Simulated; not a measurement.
# Ionisation potential and electron affinity of SnSe2 (1T monolayer), part 2 of 2

Aim: where the band edges of SnSe2 (1T monolayer) lie below the vacuum, level by level.

Density functionals and G0W0, plane waves, PAW, Coulomb interaction cut off across the vacuum. Known limits of the many-body steps: not at the basis limit; coarse mesh for a sheet; no spin-orbit coupling.

So far. Step 4 (HSE06, 3×3×1 mesh): The gap stands +0.67 eV against PBE. Step 5 (PBE0, 3×3×1 mesh): The gap stands +1.34 eV against PBE.

## Step 6: G0W0@PBE, 145 bands, 6×6×1 mesh

Now the one-shot GW correction: screening in the RPA, then the self-energy of the levels asked for. This step takes PAW set soft_1 files.

This step: G0W0 on PBE, plane waves, PAW; PAW set soft_1.

Input file input.yaml:

```yaml
crystal:
  lattice:
    - [3.8693422625, 0.0, 0.0]
    - [-1.9346711312, 3.3509486952, 0.0]
    - [0.0, 0.0, 29.6]
  atoms:
    - { symbol: Sn, position: [0.0, 0.0, 0.5] }
    - { symbol: Se, position: [0.3333333333, 0.6666666667, 0.553855976] }
    - { symbol: Se, position: [0.6666666667, 0.3333333333, 0.446144024] }
  periodic: [true, true, false]
kpoints:
  mp_grid: { grid: [6, 6, 1] }
hamiltonian:
  xc: pbe
  pseudopotentials: { kind: paw, paw: { folder: soft_1 } }
scf:
  occupations: { method: fixed }
gw:
  n_empty_bands: 122
  ecut_chi: 27.0
  qp_bands: [v2, c2]
  qp_kpoints: band_edges
  screening: { model: contour_deformation }
```

Started as:

```sh
$ dft run input.yaml --threads 4 --pin off --max-ram 17510MiB --backend cpu --events-out ev --progress --plain --runs-dir out
```

Numbers of over 12 decimals in the logs are rounded to 6 here.

Output:

```text
[...]
Crystal: 3 atoms, lattice volume = 383.793 Å³
Basis set: ecut = 420 eV, 7587 PW (Γ)
Bands: 28, of which v1, the nominal top of the filled ones, is band 23 counted from 1 (22 counted from 0)
Symmetry: 12 space group operations
[...]
k-points: 7 of 36
[...]
1    25     -2.2294    -7.8081    -3.2437   -11.9048  0.7643    -1.3505    -1.3764  root
[...]
6    22     -6.8238   -16.7904     2.3924   -14.2172  0.6976    -7.0061    -7.0046  root
     6    23     -6.8238   -16.7904     2.3924   -14.2172  0.6976    -7.0061    -7.0046  root
     6    24     -4.2367   -11.1257    -2.5580   -14.6799  0.7315    -3.1894    -3.2405  root
     6    25     -0.7720    -7.8992    -3.5633   -12.3727  0.7416     0.1899     0.1381  root
[key lines of the parts left out:]
SCF converged after 8 iterations
Free energy (F): -16963.472259 eV
Fermi energy:    -6.053636 eV
```

Run time: 27 s. Hardware: 4 threads of Arm Neoverse V1, shared host; peak memory 0.97 GiB.

This step gave:

* bands summed: 145
* plane waves in the screening matrix: 127
* G0W0 gap on the mesh: 1.696 eV
* k of the valence top: 0, 0.1667, 0
* k of the conduction bottom: 0, -0.5, 0
* starting gap on the mesh: 0.7977 eV
* least direct G0W0 gap on the computed points: 2.060 eV

The gap on the mesh goes from 0.80 eV to 1.70 eV, a correction of +0.90 eV. Between the two edge states, bare exchange in place of the xc potential would open the gap by 5.09 eV, and correlation takes back 4.19 eV.

## Step 7: G0W0@PBE, 368 bands, 6×6×1 mesh

Bands and screening cutoff are moved together, since each hides the error of the other.

Changes to input.yaml since step 6:

```diff
@@ -18,4 +18,4 @@
 gw:
-  n_empty_bands: 122
-  ecut_chi: 27.0
+  n_empty_bands: 345
+  ecut_chi: 54.0
   qp_bands: [v2, c2]
```

Output:

```text
[...]
Crystal: 3 atoms, lattice volume = 383.793 Å³
Basis set: ecut = 420 eV, 7587 PW (Γ)
Bands: 28, of which v1, the nominal top of the filled ones, is band 23 counted from 1 (22 counted from 0)
Symmetry: 12 space group operations
[...]
k-points: 7 of 36
[...]
1    25     -2.2294    -7.8081    -3.5237   -11.9048  0.7620    -1.6474    -1.6565  root
[...]
6    22     -6.8238   -16.7904     2.1542   -14.2172  0.6903    -7.2549    -7.2428  root
     6    23     -6.8238   -16.7904     2.1542   -14.2172  0.6903    -7.2549    -7.2428  root
     6    24     -4.2367   -11.1257    -2.8645   -14.6799  0.7250    -3.5263    -3.5469  root
     6    25     -0.7720    -7.8992    -3.8507   -12.3727  0.7349    -0.1275    -0.1493  root
[key lines of the parts left out:]
SCF converged after 8 iterations
Free energy (F): -16963.472259 eV
Fermi energy:    -6.053636 eV
```

The job ended after 1.8 min (4 threads; peak memory 2.5 GiB).

Numbers from this step:

```yaml
bands_summed: 368
plane_waves_in_the_screening_matrix: 341
g0w0_gap_on_the_mesh: 1.698 eV
k_of_the_valence_top: 0, 0.1667, 0
k_of_the_conduction_bottom: 0, -0.5, 0
starting_gap_on_the_mesh: 0.7977 eV
least_direct_g0w0_gap_on_the_computed_points: 2.040 eV
```

Against the run with 6×6×1 mesh, 122 empty bands, screening to 27 eV, PAW set soft_1 files, the gap moves by +0.002 eV.

## Step 8: G0W0@PBE, 767 bands, 6×6×1 mesh

Changes to input.yaml since step 7:

```diff
@@ -17,5 +17,6 @@
   occupations: { method: fixed }
+  convergence: { dr2_threshold: 1.0e-10 }
 gw:
-  n_empty_bands: 345
-  ecut_chi: 54.0
+  n_empty_bands: 744
+  ecut_chi: 90.0
   qp_bands: [v2, c2]
```

Output:

```text
[...]
Crystal: 3 atoms, lattice volume = 383.793 Å³
Basis set: ecut = 420 eV, 7587 PW (Γ)
Bands: 28, of which v1, the nominal top of the filled ones, is band 23 counted from 1 (22 counted from 0)
Symmetry: 12 space group operations
[...]
k-points: 7 of 36
[...]
1    25     -2.2295    -7.8081    -3.6912   -11.9048  0.7610    -1.8208    -1.8240  root
[...]
6    22     -6.8238   -16.7904     1.9503   -14.2172  0.6869    -7.4692    -7.4467  root
     6    23     -6.8238   -16.7904     1.9503   -14.2172  0.6869    -7.4692    -7.4467  root
     6    24     -4.2367   -11.1257    -3.0931   -14.6799  0.7220    -3.7676    -3.7757  root
     6    25     -0.7721    -7.8993    -4.0266   -12.3728  0.7314    -0.3146    -0.3253  root
[key lines of the parts left out:]
SCF converged after 10 iterations
Free energy (F): -16963.472259 eV
Fermi energy:    -6.053717 eV
```

Elapsed: 9.3 min, on 4 threads; peak memory 5.9 GiB; 37 min of CPU time.

Numbers from this step:

- bands summed: 767
- plane waves in the screening matrix: 687
- G0W0 gap on the mesh: 1.735 eV
- k of the valence top: 0, 0.1667, 0
- k of the conduction bottom: 0, -0.5, 0
- starting gap on the mesh: 0.7977 eV
- least direct G0W0 gap on the computed points: 2.059 eV

Against the run with 6×6×1 mesh, 345 empty bands, screening to 54 eV, PAW set soft_1 files, the gap moves by +0.04 eV.

## Step 9: Edges on one scale

Energies in eV below the vacuum level of the top face. Times are wall times on 4 threads of Arm Neoverse V1, shared host, good to a factor of about two.

```csv
level,mesh,ionisation potential,electron affinity,difference,time
PBE,6×6×1,6.05,5.26,0.79,3.4 s
r2SCAN,9×9×1,6.38,5.31,1.07,7 s
HSE06,3×3×1,6.54,5.08,1.46,42 s
PBE0,3×3×1,6.88,4.75,2.13,43 s
"G0W0@PBE, 145 bands",6×6×1,6.08,4.38,1.70,27 s
"G0W0@PBE, 368 bands",6×6×1,6.37,4.67,1.70,1.8 min
"G0W0@PBE, 767 bands",6×6×1,6.61,4.88,1.73,9.3 min
```

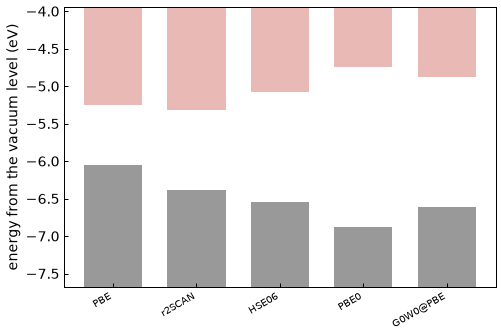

Valence (lower) and conduction (upper) bands against the vacuum level.

## Step 10: Outcome

```
PBE                                           : IP 6.05 eV, EA 5.26 eV
r2SCAN                                        : IP 6.38 eV, EA 5.31 eV
HSE06                                         : IP 6.54 eV, EA 5.08 eV
PBE0                                          : IP 6.88 eV, EA 4.75 eV
G0W0@PBE, 767 bands (short of the band limit) : IP 6.61 eV, EA 4.88 eV
estimated G0W0 limit                          : IP 6.84 eV, EA 5.07 eV
known limits                                  : not at the basis limit; coarse mesh for a sheet; no spin-orbit coupling
```

What this shows: From 145 to 767 bands the ionisation potential grows by +0.54 eV while the gap changes by +0.04 eV. A line in one over the bands estimates limits of 6.84 eV and 5.07 eV; the pair below gives 6.56 eV for the first, so the estimate is still climbing and is likely low. Against PBE, G0W0 at that limit moves the valence edge by −0.79 eV and the conduction edge by +0.19 eV. Absolute G0W0 levels, the valence edge above all, usually converge more slowly with bands than the gap, and all values hold for this one mesh. The mesh in the plane is coarse for a sheet; gap and any exciton binding can still move on denser ones. The many-body steps are scalar-relativistic: spin-orbit coupling is not in them.

[Paths, hosts, dates, memory and timing lines, banners, echoed tables and standing remarks are left out of the program output.]

[Logs are printed without paths, hosts, clocks, repeated set-up lines and the standing remarks that a program may print on its own settings, such as how far it seeks lower states.]

[Runs of the session that timed out or met a known fault of the program may be left out.]

[Cells called generated may have been cut or substituted from an entry of the Crystallography Open Database or the Materials Project.]

[Hosts, paths, dates, database ids (printed as entryN), source tags and the programs' standing remarks are cut or masked in the printed files.]
